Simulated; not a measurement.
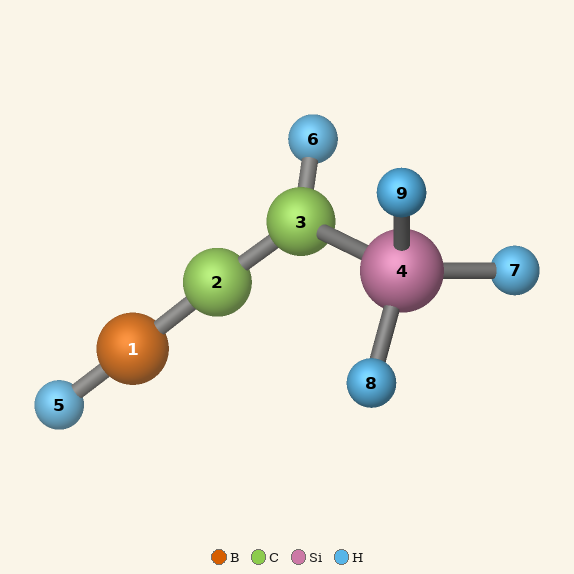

Atoms carry their numbers in the input. Computed geometry: PBE0-D4/def2-TZVP optimisation. No frequency run is at hand to confirm it as a minimum.

Q: How are the neighbours of atom 4 arranged?

A: Si4 has 4 neighbours (C3 at 1.88, H7 at 1.49, H8 at 1.48, H9 at 1.49 Å); the arrangement is tetrahedral.

Q: What is the geometry at C2?

A: C2 has 2 neighbours (B1 at 1.36, C3 at 1.32 Å); the arrangement is linear.

Q: What is the geometry at B1?

A: B1 has 2 neighbours (C2 at 1.36, H5 at 1.17 Å); the arrangement is linear.

Q: How are the neighbours of atom 3 arranged?

A: C3 has 3 neighbours (C2 at 1.32, Si4 at 1.88, H6 at 1.10 Å); the arrangement is trigonal planar.

Cost: the PBE0-D4/def2-TZVP run behind this (9 atoms in its input) took 71 s of wall time on 2 threads of Intel Xeon at 2.5 GHz. The host was shared with other jobs. The program was a development build.
